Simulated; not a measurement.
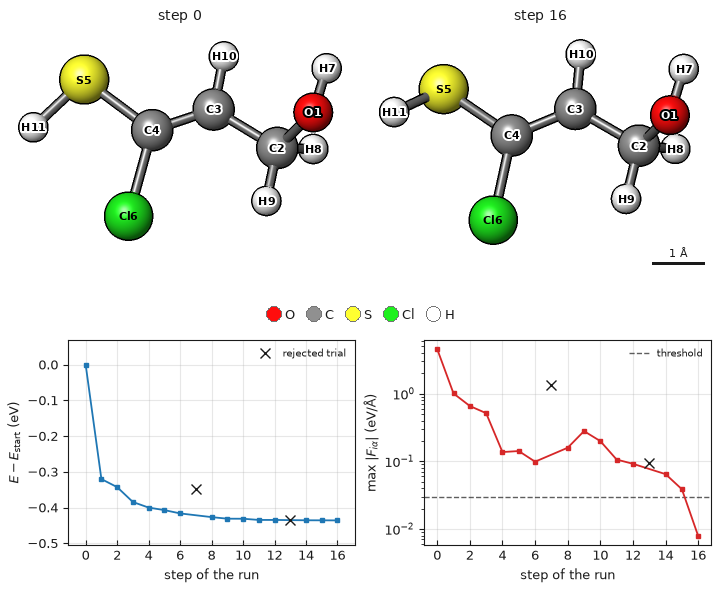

First and last geometry of a relaxation of C₃H₅ClOS (coarse preliminary run), with the history of the run. A ball-and-stick model, seen at a tilt.

The start comes from a force field.

Method: RKS PBE-D4/def2-SVP. Settings: force threshold 0.03 eV/Å; at most 200 steps.

**Read the history and describe the run.**

It converged. The energy falls by 0.436 eV in 14 accepted moves (16 points after the start). Largest force component: 4.6 eV/Å at the start, 0.0079 eV/Å at the end. The line search rejected the trial steps at points 7, 13 of the run, counted from 0. The atom that moves furthest after the best rigid fit is H11 (0.49 Å). By element the largest moves are H 0.49 Å, S 0.37 Å, C 0.16 Å, Cl 0.12 Å, O 0.11 Å. Some distances before and after: C3–C4 1.267 → 1.352 Å, O1–C2 1.468 → 1.420 Å, C2–H8 1.077 → 1.121 Å, C4–S5 1.745 → 1.772 Å. Bond angles that change, for instance: O1–C2–H8 104.8° → 111.8°, C2–C3–H10 112.4° → 117.2°, H8–C2–H9 111.3° → 106.8°. Among other motions, groups turn about C4–S5 by about 40°.

Timing: the run behind this (11 atoms in its input) took 22 s of wall time on 4 threads of Arm Neoverse V2. Command: `dft run in.yaml --threads 4 --pin off --events-out ev --progress --plain --max-ram 10444MiB`. The host was shared, and the program was a development build.
